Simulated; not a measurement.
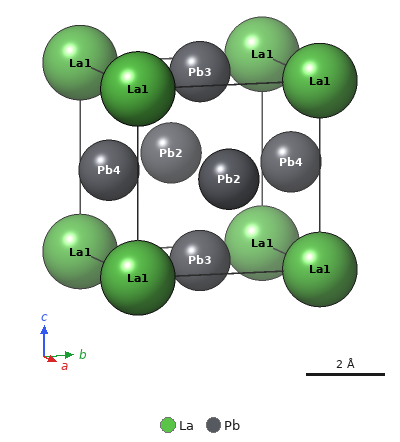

Fig. 1: The structure as given in the input (spheres-only view of the cell of the calculation, seen slightly off an axis; atoms are numbered from 1 in the order of the input).

Run report: LaPb$_{3}$, band-structure calculation

- system: LaPb$_{3}$ (Pm-3m, 4 atoms in the cell)
- method: DFT PBE, spin-orbit coupling, plane waves, PAW

It belongs to a series of runs on one base structure; here: spin-orbit coupling: bands, spin texture, Fermi surface. Figures and captions count atoms from 1; the log counts them from 0 in places.

### Output
```
La: projections on atomic orbitals take those of the free atom [Kr 4d10] 4f0 5s2 5p6 5d1 6s2, of charge +0.00 (hamiltonian.pseudopotentials.projection_atoms); the dataset's partial waves leave at most 8.5e-6 of an orbital's norm unspanned inside its sphere
Engine: dft, aarch64-unknown-linux-gnu
Pseudopotentials: kind: paw_fr
Pseudopotential: La, paw_fr, valence charge 11, recommended cutoff 420 eV (normal), La.paw#standard-fr
Pseudopotential: Pb, paw_fr, valence charge 14, recommended cutoff 420 eV (normal), Pb.paw#standard-fr
Functional definition: PBE
  parameter kappa = 0.804
  parameter beta = 0.06672455060314922
  exchange = pbe_x(kappa = kappa, mu = beta*pi^2/3)
  correlation = pbe_c(beta = beta)
non-collinear run that drives no moment, with spin-orbit: no starting moment large enough to seed its density (crystal.atoms[].spin), no starting occupations that ask for one, no magnetisation constraint and no magnetic field, so the semilocal B_xc is pinned to zero
Crystal: 4 atoms, lattice volume = 118.082 Å³
Basis set: ecut = 420 eV, 2325 PW (Γ), exchange–correlation on 72×72×72 points (8 copies of the dense FFT grid, shifted against one another)
Bands: 64, of which v1, the nominal top of the filled ones, is band 53 counted from 1 (52 counted from 0)
Symmetry: 48 space group operations + 48 with time reversal
Magnetic group: BNS 221.93 (UNI 1595), of the structure as read, at distance tolerance 4.9e-5 Å
k-points: 20 of 216
Projection manifold: j_resolved (fully-relativistic pseudo-atomic orbitals)
Non-local potential: La, projectors of the file, l = 0: 3, l = 1: 4, l = 2: 4, l = 3: 6
Non-local potential: Pb, projectors of the file, l = 0: 2, l = 1: 4, l = 2: 4, l = 3: 4
PAW form: soft (Blöchl's): semilocal exchange-correlation on the pseudo side does not see the compensation charge
PAW one-centre angular grid: La, 590 points (default); XC on 64 Gauss nodes
PAW one-centre angular grid: Pb, 590 points (default); XC on 96 Gauss nodes
Initial density: superposition of atomic densities (chi_scale 0.1, normalization cell, long waves kept (reshape's long-wave potential 0.00 eV rms))
Initial wavefunctions: pseudopotential atomic-orbital guess
Functional: x = pbe(κ = 0.804, μ = 0.2195149727645171), c = pbe(β = 0.06672455060314922)
SCF iter   1: F=—  HF=-42097.016465 eV  |F-HF|=—  |Δ(HF+E_count)|=         —  Δρ=1.54e-1  dr2=6.11e1  dr2_m=0.00e0 (ungated)  ethr=3.10e-3  |M|=0.00e0 ∫|m|=0.00e0 μB  |m|>n=0.0e0 m-floor=0.0e0 τ_xc=0.0e0  β_m=0.30  ⟨swp⟩=5.8  Hψ=3306  notcnv=0
preconditioner: auto → Kerker (q_TF=auto, 2.387 Å⁻¹)  [metal: Δε(μ)=0.011 eV  Ē_g=11.237 eV  σ=0.050 eV  W_gap=0.12  n_scr=26 (ndim 8)  ℏωp=24.4 eV  f_vac=0.000  D(μ)=23.47/eV (n_scr^D=436)]
spin=Noncollinear: Kerker preconditioning applied to the charge; magnetization (m_x, m_y, m_z) channels mix plain (no charge-response kernel on spin).
SCF iter   2: F=—  HF=-42093.810939 eV  |F-HF|=—  |Δ(HF+E_count)|=    3.21e0  Δρ=4.45e-2  dr2=2.90e0  dr2_m=0.00e0 (ungated)  ethr=3.10e-3  |M|=0.00e0 ∫|m|=0.00e0 μB  |m|>n=0.0e0 m-floor=0.0e0 τ_xc=0.0e0  β_m=0.28  ⟨swp⟩=10.0  Hψ=2090  notcnv=0  defer=68
SCF iter   3: F=—  HF=-42093.369128 eV  |F-HF|=—  |Δ(HF+E_count)|=   4.42e-1  Δρ=3.41e-2  dr2=1.85e0  dr2_m=0.00e0 (ungated)  ethr=3.10e-3  |M|=0.00e0 ∫|m|=0.00e0 μB  |m|>n=0.0e0 m-floor=0.0e0 τ_xc=0.0e0  β_m=0.51  ⟨swp⟩=3.7  Hψ=854  notcnv=0  defer=86
SCF iter   4: F=—  HF=-42092.683371 eV  |F-HF|=—  |Δ(HF+E_count)|=   6.86e-1  Δρ=7.54e-3  dr2=3.13e-1  dr2_m=0.00e0 (ungated)  ethr=3.10e-3  |M|=0.00e0 ∫|m|=0.00e0 μB  |m|>n=0.0e0 m-floor=0.0e0 τ_xc=0.0e0  β_m=0.73  ⟨swp⟩=6.2  Hψ=1869  notcnv=0  defer=124
SCF iter   5: F=—  HF=-42092.650226 eV  |F-HF|=—  |Δ(HF+E_count)|=   3.31e-2  Δρ=1.00e-2  dr2=1.61e-1  dr2_m=0.00e0 (ungated)  ethr=5.91e-4  |M|=0.00e0 ∫|m|=0.00e0 μB  |m|>n=0.0e0 m-floor=0.0e0 τ_xc=0.0e0  β_m=0.86  ⟨swp⟩=5.5  Hψ=1375  notcnv=0  defer=132
SCF iter   6: F=—  HF=-42092.615759 eV  |F-HF|=—  |Δ(HF+E_count)|=   3.45e-2  Δρ=3.56e-3  dr2=2.00e-2  dr2_m=0.00e0 (ungated)  ethr=3.03e-4  |M|=0.00e0 ∫|m|=0.00e0 μB  |m|>n=0.0e0 m-floor=0.0e0 τ_xc=0.0e0  β_m=0.93  ⟨swp⟩=6.3  Hψ=1074  notcnv=0  defer=130
SCF iter   7: F=—  HF=-42092.609996 eV  |F-HF|=—  |Δ(HF+E_count)|=   5.76e-3  Δρ=5.53e-4  dr2=6.39e-4  dr2_m=0.00e0 (ungated)  ethr=3.77e-5  |M|=0.00e0 ∫|m|=0.00e0 μB  |m|>n=0.0e0 m-floor=0.0e0 τ_xc=0.0e0  β_m=0.97  ⟨swp⟩=5.0  Hψ=1331  notcnv=0  defer=126
SCF iter   8: F=—  HF=-42092.609863 eV  |F-HF|=—  |Δ(HF+E_count)|=   1.33e-4  Δρ=9.11e-5  dr2=1.24e-5  dr2_m=0.00e0 (ungated)  ethr=1.20e-6  |M|=0.00e0 ∫|m|=0.00e0 μB  |m|>n=0.0e0 m-floor=0.0e0 τ_xc=0.0e0  β_m=0.98  ⟨swp⟩=2.9  Hψ=1242  notcnv=0  defer=124
SCF iter   9: F=—  HF=-42092.609860 eV  |F-HF|=—  |Δ(HF+E_count)|=   3.02e-6  Δρ=9.61e-6  dr2=1.18e-7  dr2_m=0.00e0 (ungated)  ethr=2.33e-8  |M|=0.00e0 ∫|m|=0.00e0 μB  |m|>n=0.0e0 m-floor=0.0e0 τ_xc=0.0e0  β_m=0.99  ⟨swp⟩=2.5  Hψ=1121  notcnv=0  defer=124
SCF iter  10: F=—  HF=-42092.609906 eV  |F-HF|=—  |Δ(HF+E_count)|=   4.63e-5  Δρ=2.29e-6  dr2=9.20e-9  dr2_m=0.00e0 (ungated)  ethr=2.24e-10  |M|=0.00e0 ∫|m|=0.00e0 μB  |m|>n=0.0e0 m-floor=0.0e0 τ_xc=0.0e0  β_m=1.00  ⟨swp⟩=2.6  Hψ=1167  notcnv=0  defer=124
SCF iter  11: F=—  HF=-42092.609906 eV  |F-HF|=—  |Δ(HF+E_count)|=   2.53e-9  Δρ=1.44e-6  dr2=2.90e-9  dr2_m=0.00e0 (ungated)  ethr=1.74e-11  |M|=0.00e0 ∫|m|=0.00e0 μB  |m|>n=0.0e0 m-floor=0.0e0 τ_xc=0.0e0  β_m=1.00  ⟨swp⟩=3.0  Hψ=1159  notcnv=0  defer=124
SCF iter  12: F=—  HF=-42092.609906 eV  |F-HF|=—  |Δ(HF+E_count)|=  5.75e-10  Δρ=3.80e-7  dr2=3.39e-10  dr2_m=0.00e0 (ungated)  ethr=5.46e-12  |M|=0.00e0 ∫|m|=0.00e0 μB  |m|>n=0.0e0 m-floor=0.0e0 τ_xc=0.0e0  β_m=0.94  ⟨swp⟩=2.1  Hψ=1108  notcnv=0  defer=124
SCF iter  13: F=—  HF=-42092.609906 eV  |F-HF|=—  |Δ(HF+E_count)|=  6.55e-11  Δρ=9.66e-8  dr2=1.92e-11  dr2_m=0.00e0 (ungated)  ethr=1.00e-12  |M|=0.00e0 ∫|m|=0.00e0 μB  |m|>n=0.0e0 m-floor=0.0e0 τ_xc=0.0e0  β_m=0.97  ⟨swp⟩=1.9  Hψ=644  notcnv=0  defer=124
SCF iter  14: F=-42092.609906 eV  HF=-42092.609906 eV  |F-HF|=7.28e-12  |Δ(HF+E_count)|=  1.46e-11  Δρ=1.60e-8  dr2=5.55e-13  dr2_m=0.00e0 (ungated)  ethr=1.00e-12  |M|=0.00e0 ∫|m|=0.00e0 μB  |m|>n=0.0e0 m-floor=0.0e0 τ_xc=0.0e0  ⟨swp⟩=22.1  Hψ=4659  notcnv=0
SCF 1 converged in 14 iterations: F = -42092.609906 eV  dr2 = 5.55e-13
  greatest PAW one-centre occupation: 0.976 electrons in one spin orbital (limit 2), on the Pb atom at site 1 (counted from 0), in its partial waves of l = 2
```

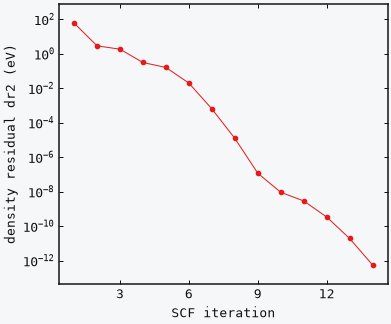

Fig. 2: Convergence of the self-consistent field: density residual dr2 against the SCF iteration. The residual falls at every step.

```
NSCF: frozen V_eff on 62 k-points
NSCF: frozen V_eff on 56 k-points
SCF converged after 14 iterations
Magnetization: |M| = 0.0000 μB,  M = (+0.0000, +0.0000, +0.0000) μB
Absolute magnetization: 0.0000 μB (∫|m|)
  site 0: m = (+0.0000, +0.0000, +0.0000) μB, |m| = 0.0000 μB  (R = 1.43 Å)
  site 1: m = (+0.0000, +0.0000, +0.0000) μB, |m| = 0.0000 μB  (R = 1.43 Å)
  site 2: m = (+0.0000, +0.0000, +0.0000) μB, |m| = 0.0000 μB  (R = 1.43 Å)
  site 3: m = (+0.0000, +0.0000, +0.0000) μB, |m| = 0.0000 μB  (R = 1.43 Å)
Free energy (F): -42092.609906 eV
Harris-Foulkes:  -42092.609906 eV  (|F-HF|=7.28e-12)
Internal energy: -42092.603826 eV  (E = F + TS)
E sigma→0 (E₀):  -42092.606866 eV
Entropy (-TS):   -0.006080 eV (-1.520 meV/atom)
Fermi energy:    11.963015 eV
--- Per-component energies (eV) ---
  E_band       = -91.931874
  E_kinetic    = 1067.429084
  E_local      = -3309.330619  (includes V_loc(G=0)·N_el)
  E_nonlocal   = 1147.546916
  E_hartree    = 1315.210532
  E_xc         = -802.058389
  E_vxc        = -546.428259  (∫ρ·V_xc dr)
  E_paw        = -36763.950310  (= ΣΔE_a)
  E_vpaw       = -1081.570180  (= ΣTr[D̂ρ^β])
  E_aug_tail   = 0.000141  (compensation charges beyond the density's cutoff)
  E_ewald      = -4747.451181
  E_smearing   = -0.006080  (= −TS)
  E_closure    = -0.000000  (closes the sum)
  Σ components = -42092.609906   (vs F -42092.609906, Δ=0.00e0)
--- Forces (eV/Å), atoms counted from 1 ---
  atom   1  La     0.00000000     0.00000000     0.00000000
  atom   2  Pb     0.00000000     0.00000000    -0.00000000
  atom   3  Pb     0.00000000     0.00000000     0.00000000
  atom   4  Pb    -0.00000000    -0.00000000    -0.00000000
  max |Σ_I F_I| component: 1.45e-28 eV/Å
--- Stress (GPa, compression-positive) ---
        2.221745       0.000000       0.000000
        0.000000       2.221745       0.000000
        0.000000       0.000000       2.221745
  P = ⅓ Tr σ = 2.2217 GPa (22.217 kbar)
--- Band table (eV; the first three rows and the last of 20) ---
  k-point 0: bands = ["-20.9915", "-20.9915", "-6.4500", "-6.4500", "-6.0905", "-6.0905", "-6.0905", "-6.0905", "-6.0495", "-6.0495", "-6.0195", "-6.0195", "-6.0195", "-6.0195", "-6.0194", "-6.0194", "-4.0393", "-4.0393", "-4.0393", "-4.0393", "-3.5942", "-3.5942", "-3.5942", "-3.5942", "-3.5932", "-3.5932", "-3.5118", "-3.5118", "-3.4976", "-3.4976", "-3.4976", "-3.4976", "-3.3591", "-3.3591", "-3.3034", "-3.3034", "-3.3034", "-3.3034", "1.1151", "1.1151", "5.4132", "5.4132", "5.4132", "5.4132", "9.4008", "9.4008", "9.4008", "9.4008", "10.0112", "10.0112", "12.7394", "12.7394", "12.7394", "12.7394", "13.0334", "13.0334", "13.6393", "13.6393", "13.6393", "13.6393", "13.7171", "13.7171", "13.7773", "13.7773"]
  k-point 1: bands = ["-20.9906", "-20.9906", "-6.4689", "-6.4689", "-6.0888", "-6.0888", "-6.0823", "-6.0823", "-6.0511", "-6.0511", "-6.0255", "-6.0255", "-6.0221", "-6.0221", "-6.0166", "-6.0166", "-4.0749", "-4.0749", "-4.0585", "-4.0585", "-3.5828", "-3.5828", "-3.5791", "-3.5791", "-3.5746", "-3.5746", "-3.5060", "-3.5060", "-3.4920", "-3.4920", "-3.4874", "-3.4874", "-3.3461", "-3.3461", "-3.3245", "-3.3245", "-3.3014", "-3.3014", "1.3212", "1.3212", "4.9419", "4.9419", "5.4775", "5.4775", "9.3581", "9.3581", "9.6880", "9.6880", "10.1709", "10.1709", "11.8898", "11.8898", "12.2858", "12.2858", "12.6901", "12.6901", "13.6216", "13.6216", "13.6337", "13.6337", "13.7762", "13.7762", "13.7905", "13.7905"]
  k-point 2: bands = ["-20.9890", "-20.9890", "-6.5048", "-6.5048", "-6.0860", "-6.0860", "-6.0647", "-6.0647", "-6.0545", "-6.0545", "-6.0386", "-6.0386", "-6.0267", "-6.0267", "-6.0133", "-6.0133", "-4.1375", "-4.1375", "-4.0889", "-4.0889", "-3.5699", "-3.5699", "-3.5509", "-3.5509", "-3.5301", "-3.5301", "-3.4972", "-3.4972", "-3.4798", "-3.4798", "-3.4719", "-3.4719", "-3.3799", "-3.3799", "-3.3075", "-3.3075", "-3.2995", "-3.2995", "1.8902", "1.8902", "3.9529", "3.9529", "5.6210", "5.6210", "9.2334", "9.2334", "10.0098", "10.0098", "10.7926", "10.7926", "10.8796", "10.8796", "11.8777", "11.8777", "12.5375", "12.5375", "13.4881", "13.4881", "13.6115", "13.6115", "13.7667", "13.7667", "13.7895", "13.7895"]
  k-point 19: bands = ["-20.9842", "-20.9842", "-6.4920", "-6.4920", "-6.0813", "-6.0813", "-6.0813", "-6.0813", "-6.0394", "-6.0394", "-6.0394", "-6.0394", "-6.0240", "-6.0240", "-5.9852", "-5.9852", "-4.1184", "-4.1184", "-4.1184", "-4.1184", "-3.6135", "-3.6135", "-3.5822", "-3.5822", "-3.5059", "-3.5059", "-3.5059", "-3.5059", "-3.4741", "-3.4741", "-3.4741", "-3.4741", "-3.4514", "-3.4514", "-3.3353", "-3.3353", "-3.3353", "-3.3353", "3.8796", "3.8796", "3.9055", "3.9055", "3.9055", "3.9055", "7.7146", "7.7146", "9.2997", "9.2997", "9.2997", "9.2997", "9.7511", "9.7511", "13.4434", "13.4434", "13.4949", "13.4949", "13.4949", "13.4949", "13.7607", "13.7607", "13.7607", "13.7607", "13.8073", "13.8073"]
--- Löwdin populations: 4 sites ---
  site symbol       q [e]
     0     La     10.8313
     1     Pb     14.0153
     2     Pb     14.0153
     3     Pb     14.0153
  spilling = 0.002317 (of n_electrons = 53.000000)
--- Occupation matrices: 1 shell (Löwdin-built; ε = 2.00e-2, provisional) ---
  La0 f_4F: site group Oh (m-3m)
  La0 f_4F spinor Tr n = 0.2171  λ = 0.010 0.010 0.010 0.010 0.010 0.010 0.012 0.012 0.022 0.022 0.022 0.022 0.023 0.023  [14× z3 0.14 (T1u 0.43) G3/2u(0.57)]
  Tr n, λ and their labels are of the run-group-symmetrised matrices; stabiliser: 96 of 96 elements of G0×{1,Θ} (closed), max defect 9.2e-17 at τ = 4.2e-3
--- Fermi surface from the table of eigenstates, both spin states counted (twice the sheets' area in a run without spin) ---
  How far the three rows differ hints at the mesh's error and does not bound it.
  reading                E - E_F (eV)   area (Å⁻²)  resistivity times mean free path along x, y, z (Ω·m²), under one mean free path over the surface
  by tetrahedra               -0.0195       26.593  1.1496e-15  1.1496e-15  1.1496e-15
  by the states' slopes        0.0031       17.897  1.7082e-15  1.7082e-15  1.7082e-15
  on every second point        0.0139       16.589  1.8428e-15  1.8428e-15  1.8428e-15
```

### File populations.tsv
```
# site	symbol	l	j	q
# orbitals = lowdin
# n_electrons = 53.000000
# spilling = 0.002317
# projection_atom_La: [Kr 4d10] 4f0 5s2 5p6 5d1 6s2
0	La	0_5S	0.5	1.927244
0	La	0_6S	0.5	0.405717
0	La	1_5P	0.5	1.985206
0	La	1_5P	1.5	3.963759
0	La	2_5D	1.5	1.054075
0	La	2_5D	2.5	1.278183
0	La	3_4F	2.5	0.080664
0	La	3_4F	3.5	0.136441
1	Pb	0_6S	0.5	1.660276
1	Pb	1_6P	0.5	1.015666
1	Pb	1_6P	1.5	1.357931
1	Pb	2_5D	1.5	3.993531
1	Pb	2_5D	2.5	5.987899
2	Pb	0_6S	0.5	1.660276
2	Pb	1_6P	0.5	1.015666
2	Pb	1_6P	1.5	1.357931
2	Pb	2_5D	1.5	3.993531
2	Pb	2_5D	2.5	5.987899
3	Pb	0_6S	0.5	1.660276
3	Pb	1_6P	0.5	1.015666
3	Pb	1_6P	1.5	1.357931
3	Pb	2_5D	1.5	3.993531
3	Pb	2_5D	2.5	5.987899
```

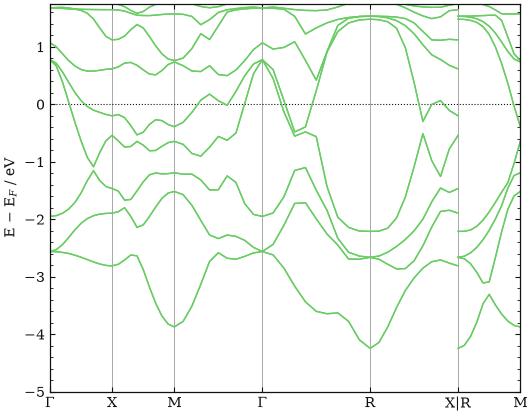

Fig. 3: Band structure along Γ–X–M–Γ–R–X|R–M, with energies from the Fermi level. Bands cross the Fermi level: a metal at this level of theory.

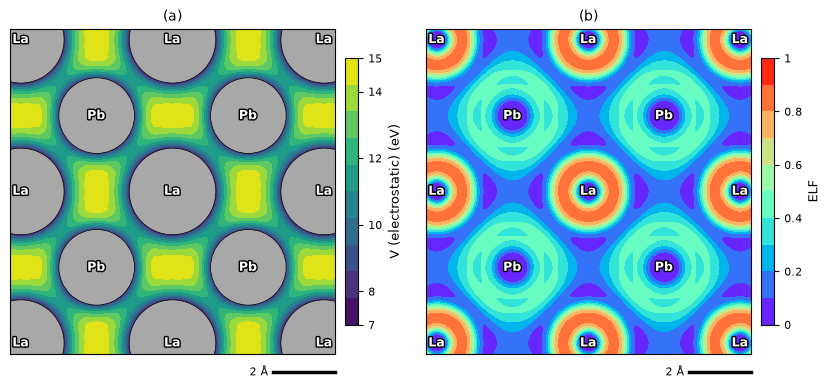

Fig. 4: (a) electrostatic potential energy of an electron; (b) ELF on the (001) plane of the conventional cell. Grey discs, where drawn, cover atomic cores. The strong features right at La lie inside the PAW spheres (semicore, d or f shells) and say nothing about bonding. Outside the cores the potential energy rises away from the atoms and is highest about 2.4 Å from the nearest atoms; outside the discs it spans about 7 eV, and its zero is arbitrary. The fields are those of the smooth PAW valence density.

The run was set up as follows.

### Input file
```yaml
crystal:
  lattice:
    - [4.9059984847, 0.0, 0.0]
    - [0.0, 4.9059984847, 0.0]
    - [0.0, 0.0, 4.9059984847]
  atoms:
    - { symbol: La, position: [0.0, 0.0, 0.0] }
    - { symbol: Pb, position: [0.0, 0.5, 0.5] }
    - { symbol: Pb, position: [0.5, 0.5, 0.0] }
    - { symbol: Pb, position: [0.5, 0.0, 0.5] }
basis:
  ecutwfc: 420
  ecutrho_ratio: 4
kpoints:
  mp_grid: { grid: [6, 6, 6] }
  band_path:
    path:
      - [[0.0, 0.0, 0.0], [0.0, 0.5, 0.0], [0.5, 0.5, 0.0], [0.0, 0.0, 0.0], [0.5, 0.5, 0.5], [0.0, 0.5, 0.0]]
      - [[0.5, 0.5, 0.5], [0.5, 0.5, 0.0]]
    npoints: 10
hamiltonian:
  xc: pbe
scf:
  occupations: { method: gaussian, width: 0.05 }
output:
  forces: true
  stress: true
  eigenvalues: true
  populations: true
  hubbard: { sites: [{ species: La, l: f }] }
  eigenstates:
    nscf_kmesh: { grid: [10, 10, 10] }
    de_dk: true
    e_range: [-2.5, 2.5]
  write_density: true
  write_potential: true
  elf: true
  volumetric_format: npy
magnetization:
  noncollinear: true
  spin_orbit: true
```

Command:
```bash
dft run input.yaml --threads 8 --pin off --max-ram 15360MiB --backend cpu --events-out ev --progress --plain --runs-dir out
```

### Key numbers

| quantity | value |
| --- | --- |
| outcome | converged |
| space group (tolerance 0.01 Å) | Pm-3m (221) |
| electrons treated | 53 |
| free energy | −42092.6099 eV |
| Fermi energy | 11.963 eV |
| gap on the k-point mesh | none (metallic) |
| net moment of the cell | 0.00 μB |
| integrated absolute moment | 0.00 μB |
| pressure | 2.22 GPa |
| largest force (length of the vector) | under 0.001 eV/Å |
| hardware | 8 threads of Arm Neoverse V1, 112 GiB of memory available, shared host |
| wall time | 49 s (CPU time 6.4 min) |
| peak memory | 1.5 GiB |
